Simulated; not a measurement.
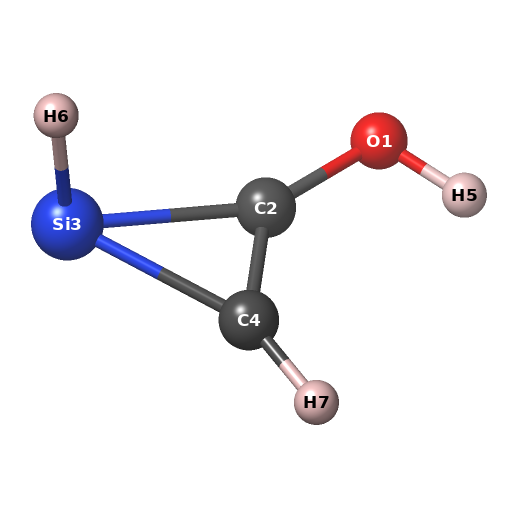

Numbered structure. State: charge −1, singlet. The geometry was computed by an optimisation with PBE0-D4/def2-TZVPD. No frequency run is at hand to confirm it as a minimum.

Q: What is the geometry at Si3?

A: Si3 has 3 neighbours (C2 at 1.89, C4 at 1.95, H6 at 1.58 Å); the arrangement is trigonal pyramidal.

Q: What is the geometry at O1?

A: O1 has 2 neighbours (C2 at 1.37, H5 at 0.97 Å); the arrangement is bent.

Q: What is the dihedral angle O1–C2–C4–Si3?

A: 179° in size, that is anti.

Time and hardware: the PBE0-D4/def2-TZVPD run behind this (7 atoms in its input) took 22 s of wall time on 2 threads of Arm Neoverse V2. The host was shared, so the time is rough. The program was a development build.
